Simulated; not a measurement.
Run report: CCl2NSi (charge +1), geometry relaxation

The run: geometry relaxation of CCl2NSi, charge +1. Method and program: PBE0/def2-SVP, RKS.

The geometry comes from this level: PBE0-D4/def2-TZVP. Figures and captions count atoms from 1; the log counts them from 0 in places.

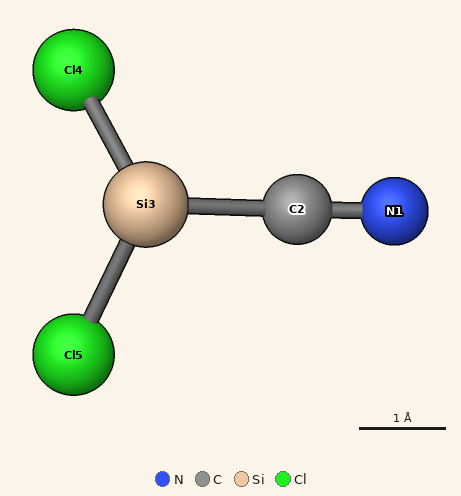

Figure 1. The starting structure (ball-and-stick view, seen on its broad side; atoms are numbered from 1 in the order of the input).

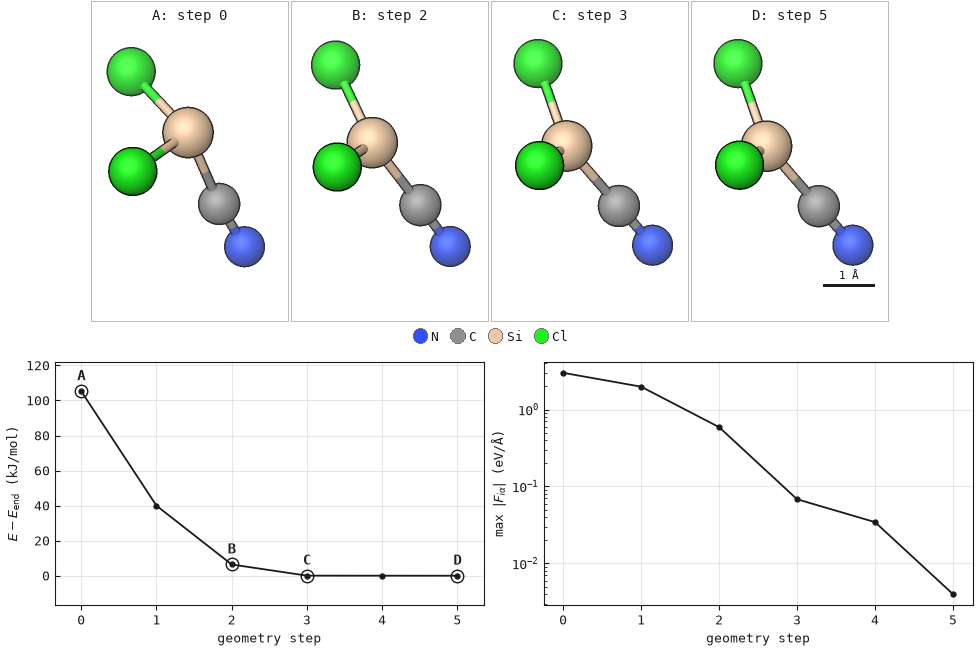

Figure 2. Frames of the relaxation (ball-and-stick view, seen at a tilt) above the curves, on which the letters mark them (the first geometry is step 0 here and step 1 in the log).

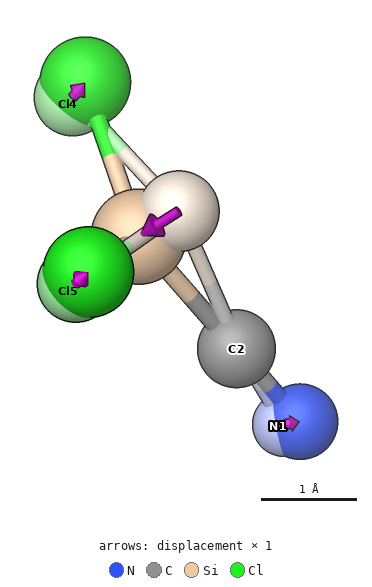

Figure 3. Start (faint) and end (solid) with the displacements as pink arrows, at true length (ball-and-stick view, seen at a tilt). The two geometries are laid on each other by the best rigid fit. Over 5 geometry steps the energy falls by 105.3 kJ/mol. Largest force component: 3 eV/Å at the start, 0.004 eV/Å at the end. The atom that moves furthest after the best rigid fit is Si3 (0.53 Å). Largest moves by element: Si 0.53 Å, Cl 0.22 Å, N 0.17 Å, C 0.05 Å. Among the contacts that change: Si3–Cl4 2.030 → 1.957 Å, C2–Si3 1.837 → 1.786 Å, N1–C2 1.153 → 1.162 Å. Among the angles that change: C2–Si3–Cl4 108.0° → 118.9°, Cl4–Si3–Cl5 112.0° → 122.1°, N1–C2–Si3 173.8° → 180.0°. (Atoms are counted from 1 in the order of the input.)

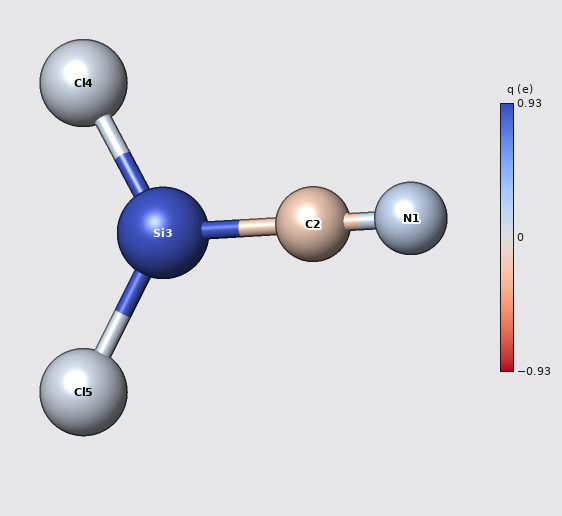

Figure 4. Mulliken charges, as the colour of each atom (ball-and-stick view, seen at a tilt; atoms are numbered from 1 in the order of the input). By element: N +0.15, C −0.18, Si +0.88 and Cl +0.07 e.

These pictures come from the run below.

Input:
```yaml
crystal:
  periodic: [false, false, false]
  atoms:
    - symbol: N
      position_ang: [1.201600, -1.321300, 1.493500]
    - symbol: C
      position_ang: [0.679800, -0.711000, 0.665600]
    - symbol: Si
      position_ang: [-0.019800, 0.182100, -0.779800]
    - symbol: Cl
      position_ang: [-1.952900, -0.397300, -0.997900]
    - symbol: Cl
      position_ang: [0.141100, 2.173800, -0.422800]
basis:
  gaussian:
    orbitals: def2-SVP
total_charge: 1
hamiltonian:
  xc: {name: PBE0}
relax: {}
```

Launched with:
```bash
dft run in.yaml --threads 1 --pin off --max-ram 3480MiB --events-out events.jsonl --progress --plain --runs-dir runs
```

Log:
```
The last accepted step is kept in runs//last_step.txt (removed where the run ends without a failure and the disk answers)
Functional definition: PBE0
  name "PBE0"
  parameter a = 0.25
  parameter kappa = 0.804
  parameter beta = 0.06672455060314922
  exchange = (1 - a)*pbe_x(kappa = kappa, mu = beta*pi^2/3) + a*exact_x
  correlation = pbe_c(beta = beta)
846 factors; integrals over basis functions are off by at most 1.7e-4 eV
mean field evaluation 1: about -35407.8028 eV, gradient 4.8e1 eV
mean field evaluation 2: about -35327.6822 eV, gradient 1.4e2 eV
mean field evaluation 4: about -35413.8962 eV, gradient 1.0e1 eV
mean field evaluation 8: about -35414.3301 eV, gradient 4.7e-1 eV
mean field evaluation 16: about -35414.3306 eV, gradient 6.0e-5 eV
mean field -35414.33057604 eV, -1301.4526439741 hartree, gradient 6.0e-5 eV, S^2 0.000000; 0 other end points of the search recorded, 0 dependent functions left out
the calculation of the forces begins
reference -35414.33059458 eV, -1301.4526446553 hartree; 30, 30 occupied and 52, 52 virtual orbitals, 846 factors
relax step   1: F+E_penalty+E_count = -35414.33057604 eV  Δ(F+E_penalty+E_count) = +0.000e0 eV  max|allowed force component| = 3.001e0 eV/Å  Δτ_max = 0.0000 Å  (28 SCF iters, accepted)
these checks for a lower state are left out or cut short: starts, cluster_reference, orbital_swaps, neighbouring_geometries, increment
846 factors; integrals over basis functions are off by at most 1.7e-4 eV
mean field -35415.00730330 eV, -1301.4775132421 hartree, gradient 1.2e-5 eV, S^2 0.000000; 0 other end points of the search recorded, 0 dependent functions left out
the calculation of the forces begins
reference -35415.00732167 eV, -1301.4775139174 hartree; 30, 30 occupied and 52, 52 virtual orbitals, 846 factors
relax step   2: F+E_penalty+E_count = -35415.00730330 eV  Δ(F+E_penalty+E_count) = -6.767e-1 eV  max|allowed force component| = 1.982e0 eV/Å  Δτ_max = 0.1947 Å  (33 SCF iters, accepted)
these checks for a lower state are left out or cut short: starts, cluster_reference, orbital_swaps, neighbouring_geometries, increment
846 factors; integrals over basis functions are off by at most 1.8e-4 eV
mean field -35415.35517900 eV, -1301.4902974384 hartree, gradient 2.0e-5 eV, S^2 0.000000; 0 other end points of the search recorded, 0 dependent functions left out
the calculation of the forces begins
reference -35415.35519761 eV, -1301.4902981223 hartree; 30, 30 occupied and 52, 52 virtual orbitals, 846 factors
relax step   3: F+E_penalty+E_count = -35415.35517900 eV  Δ(F+E_penalty+E_count) = -3.479e-1 eV  max|allowed force component| = 5.908e-1 eV/Å  Δτ_max = 0.2000 Å  (31 SCF iters, accepted)
these checks for a lower state are left out or cut short: starts, cluster_reference, orbital_swaps, neighbouring_geometries, increment
846 factors; integrals over basis functions are off by at most 1.7e-4 eV
mean field evaluation 32: about -35415.0724 eV, gradient 1.1e1 eV
mean field -35415.42103774 eV, -1301.4927177022 hartree, gradient 1.1e-5 eV, S^2 0.000000; 0 other end points of the search recorded, 0 dependent functions left out
the calculation of the forces begins
reference -35415.42105631 eV, -1301.4927183849 hartree; 30, 30 occupied and 52, 52 virtual orbitals, 846 factors
relax step   4: F+E_penalty+E_count = -35415.42103774 eV  Δ(F+E_penalty+E_count) = -6.586e-2 eV  max|allowed force component| = 6.827e-2 eV/Å  Δτ_max = 0.1375 Å  (31 SCF iters, accepted)
these checks for a lower state are left out or cut short: starts, cluster_reference, orbital_swaps, neighbouring_geometries, increment
846 factors; integrals over basis functions are off by at most 1.7e-4 eV
mean field -35415.42136186 eV, -1301.4927296137 hartree, gradient 2.4e-5 eV, S^2 0.000000; 0 other end points of the search recorded, 0 dependent functions left out
the calculation of the forces begins
reference -35415.42138044 eV, -1301.4927302962 hartree; 30, 30 occupied and 52, 52 virtual orbitals, 846 factors
relax step   5: F+E_penalty+E_count = -35415.42136186 eV  Δ(F+E_penalty+E_count) = -3.241e-4 eV  max|allowed force component| = 3.443e-2 eV/Å  Δτ_max = 0.0043 Å  (33 SCF iters, accepted)
these checks for a lower state are left out or cut short: starts, cluster_reference, orbital_swaps, neighbouring_geometries, increment
846 factors; integrals over basis functions are off by at most 1.7e-4 eV
mean field -35415.42149524 eV, -1301.4927345151 hartree, gradient 1.5e-5 eV, S^2 0.000000; 0 other end points of the search recorded, 0 dependent functions left out
the calculation of the forces begins
reference -35415.42151380 eV, -1301.4927351973 hartree; 30, 30 occupied and 52, 52 virtual orbitals, 846 factors
relax step   6: F+E_penalty+E_count = -35415.42149524 eV  Δ(F+E_penalty+E_count) = -1.334e-4 eV  max|allowed force component| = 3.990e-3 eV/Å  Δτ_max = 0.0047 Å  (26 SCF iters, accepted)
846 factors; integrals over basis functions are off by at most 1.7e-4 eV
mean field evaluation 64: about -35415.4215 eV, gradient 1.2e-2 eV
mean field -35415.42149524 eV, -1301.4927345151 hartree, gradient 1.5e-5 eV, S^2 0.000000; 1 other end points of the search recorded, 0 dependent functions left out
the calculation of the forces begins
reference -35415.42151380 eV, -1301.4927351973 hartree; 30, 30 occupied and 52, 52 virtual orbitals, 846 factors
Total energy: -35415.42151380 eV, -1301.4927351973 hartree
Atom 0 at     1.324761    -1.402668     1.409197 Å, force    -0.002172     0.002388    -0.002787 eV/Å
Atom 1 at     0.682737    -0.724868     0.716690 Å, force     0.002826    -0.003209     0.003990 eV/Å
Atom 2 at    -0.303879     0.316534    -0.346556 Å, force    -0.000388     0.000619    -0.001296 eV/Å
Atom 3 at    -1.892865    -0.440121    -1.203138 Å, force    -0.000397    -0.000237    -0.000022 eV/Å
Atom 4 at     0.239046     2.177422    -0.617594 Å, force     0.000131     0.000439     0.000114 eV/Å
Dipole moment:    -0.195820     0.206694    -0.211070 e Å
```

Trajectory as extended XYZ (Å, eV, eV/Å), 6 frames, from step=1 to step=6:
```
5
Properties=species:S:1:pos:R:3:forces:R:3 step=1 energy=-35414.33058
N     1.2016   -1.3213    1.4935    0.4496  -0.6098   1.0890
C     0.6798   -0.7110    0.6656   -0.0024   0.5407  -2.4085
Si   -0.0198    0.1821   -0.7798   -2.1202   1.0559   3.0008
Cl   -1.9529   -0.3973   -0.9979    1.2722   0.0417  -0.7210
Cl    0.1411    2.1738   -0.4228    0.4008  -1.0285  -0.9603
5
Properties=species:S:1:pos:R:3:forces:R:3 step=2 energy=-35415.00730
N     1.2443   -1.3535    1.4820   -0.1134   0.0915   0.0045
C     0.6943   -0.7244    0.6725    0.2730  -0.0108  -0.9467
Si   -0.1314    0.2397   -0.6310   -0.9158   0.3026   1.9820
Cl   -1.9432   -0.4247   -1.0748    0.5442   0.0123  -0.4743
Cl    0.1857    2.1893   -0.4901    0.2120  -0.3955  -0.5655
5
Properties=species:S:1:pos:R:3:forces:R:3 step=3 energy=-35415.35518
N     1.2875   -1.3827    1.4553   -0.1059   0.1142  -0.1246
C     0.7028   -0.7342    0.6855    0.1989  -0.1278  -0.1533
Si   -0.2279    0.2802   -0.4605   -0.4921   0.2686   0.5908
Cl   -1.9263   -0.4324   -1.1547    0.3379   0.0424  -0.1185
Cl    0.2138    2.1953   -0.5669    0.0612  -0.2974  -0.1945
5
Properties=species:S:1:pos:R:3:forces:R:3 step=4 energy=-35415.42104
N     1.3209   -1.3999    1.4108    0.0316  -0.0318   0.0271
C     0.6839   -0.7247    0.7119   -0.0337   0.0347  -0.0326
Si   -0.3031    0.3170   -0.3515   -0.0213   0.0184  -0.0041
Cl   -1.8960   -0.4468   -1.2002    0.0587   0.0470   0.0177
Cl    0.2441    2.1807   -0.6124   -0.0352  -0.0683  -0.0081
5
Properties=species:S:1:pos:R:3:forces:R:3 step=5 energy=-35415.42136
N     1.3235   -1.4015    1.4085    0.0059  -0.0063   0.0065
C     0.6819   -0.7239    0.7156   -0.0042   0.0052  -0.0077
Si   -0.3042    0.3173   -0.3486   -0.0103   0.0089  -0.0022
Cl   -1.8941   -0.4445   -1.2019    0.0291   0.0266   0.0085
Cl    0.2427    2.1790   -0.6150   -0.0206  -0.0344  -0.0051
5
Properties=species:S:1:pos:R:3:forces:R:3 step=6 energy=-35415.42150
N     1.3248   -1.4027    1.4092   -0.0022   0.0024  -0.0028
C     0.6827   -0.7249    0.7167    0.0028  -0.0032   0.0040
Si   -0.3039    0.3165   -0.3466   -0.0004   0.0006  -0.0013
Cl   -1.8929   -0.4401   -1.2031   -0.0004  -0.0002   0.0000
Cl    0.2390    2.1774   -0.6176    0.0001   0.0004   0.0001
```

Key numbers:

| quantity | value |
| --- | --- |
| outcome | converged |
| total energy | −1301.492735 hartree |
| basis functions | 82 |
| largest force | 0.006 eV/Å |
| SCF solution under orbital rotations | stable |
| hardware | 1 thread of Arm Neoverse V2, 24 GiB of memory available, shared host |
| wall time | 23 s |
| peak memory | 0.16 GiB |
